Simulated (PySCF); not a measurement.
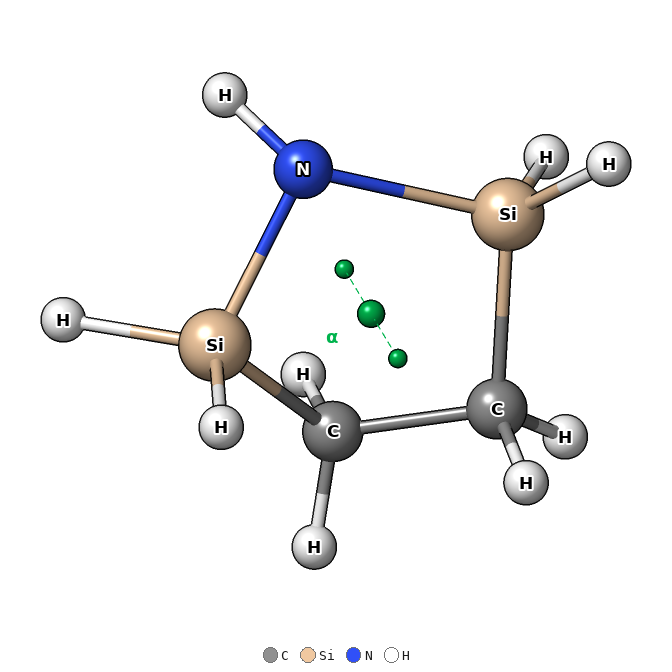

The small points mark where nucleus-independent chemical shifts (NICS) were computed: at the centre of each lettered ring and 1 Å above and below it. Geometry: a frame of a GFN2-xTB molecular-dynamics simulation, not a minimum. Method: GIAO PBE0/pcSseg-1 NMR shielding, non-relativistic, gas phase (PySCF 2.14.0).

Give NICS(0), NICS(1) and the out-of-plane component NICS(1)zz for each ring (means of the two sides).

```tsv
ring	members	NICS(0)	NICS(1)	NICS(1)zz
α	C2NSi2	−5.7	−3.6	−1.7
```

Values in ppm.

What do the values say about the ring currents?

Answer. Ring α: weak, as in a non-aromatic ring. NICS is one index among several.

Time and hardware: the PBE0/pcSseg-1 NMR shielding run behind this (14 atoms in its input) took 36 s (wall time) on one thread (processor not recorded).
